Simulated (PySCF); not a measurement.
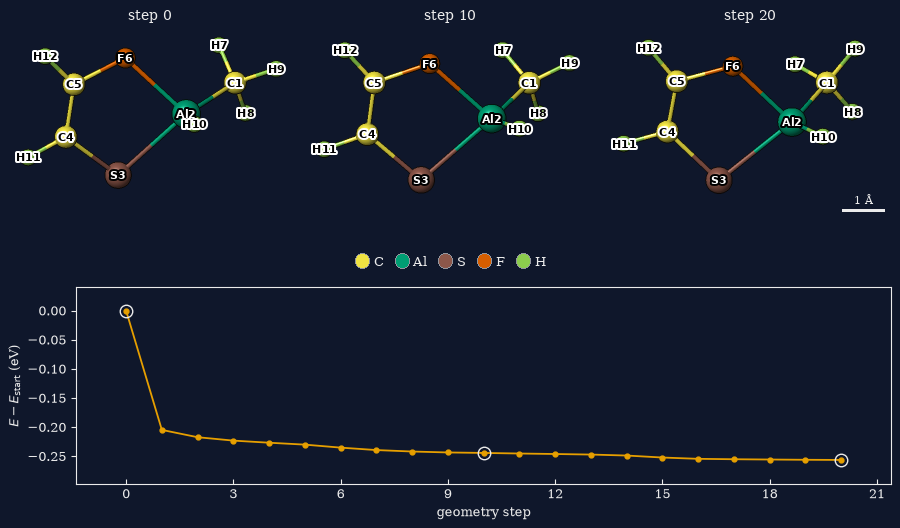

Frames of a relaxation of C₃H₆AlFS, marked on the history of the run. Style: ball-and-stick. Shown at a tilt.

The start comes from GFN2-xTB. Its atoms were then displaced at random by about 0.01 Å.

The calculation used PBE0-D3(BJ)/def2-SVP geometry optimisation, gas phase (PySCF). 

What happens along the run?

Answer. The largest moves after the best rigid fit, 0.74 Å, are those of H7 and H10. By element the largest moves are H 0.74 Å, F 0.54 Å, S 0.30 Å, Al 0.29 Å, C 0.23 Å. Near-neighbour distances that change, for instance: C4–H11 1.036 → 1.094 Å, Al2–H10 1.540 → 1.586 Å, Al2–F6 1.995 → 2.037 Å, S3–C4 1.778 → 1.742 Å. Bond angles that change, for instance: S3–Al2–H10 106.0° → 115.4°, F6–Al2–H10 92.6° → 101.6°, C1–Al2–H10 132.9° → 124.3°. Among other motions, torsion angles change about C1–Al2 by about 35°. The energy falls by 0.256 eV in 20 geometry steps. The run took 2.2 min on 1 thread of Arm Neoverse V1, with other jobs on the host. From step 0 to 10: H10 moves most (0.62 Å), energy −0.244 eV. From step 10 to 20: H9 moves most (0.49 Å), energy −0.012 eV.

| step | E − E(0), eV |
| --- | --- |
| 0 | 0.0000 |
| 1 | -0.2048 |
| 2 | -0.2173 |
| 3 | -0.2232 |
| 4 | -0.2268 |
| 5 | -0.2301 |
| 6 | -0.2352 |
| 7 | -0.2394 |
| 8 | -0.2419 |
| 9 | -0.2435 |
| 10 | -0.2443 |
| 11 | -0.2453 |
| 12 | -0.2462 |
| 13 | -0.2471 |
| 14 | -0.2488 |
| 15 | -0.2522 |
| 16 | -0.2545 |
| 17 | -0.2552 |
| 18 | -0.2557 |
| 19 | -0.2561 |
| 20 | -0.2564 |
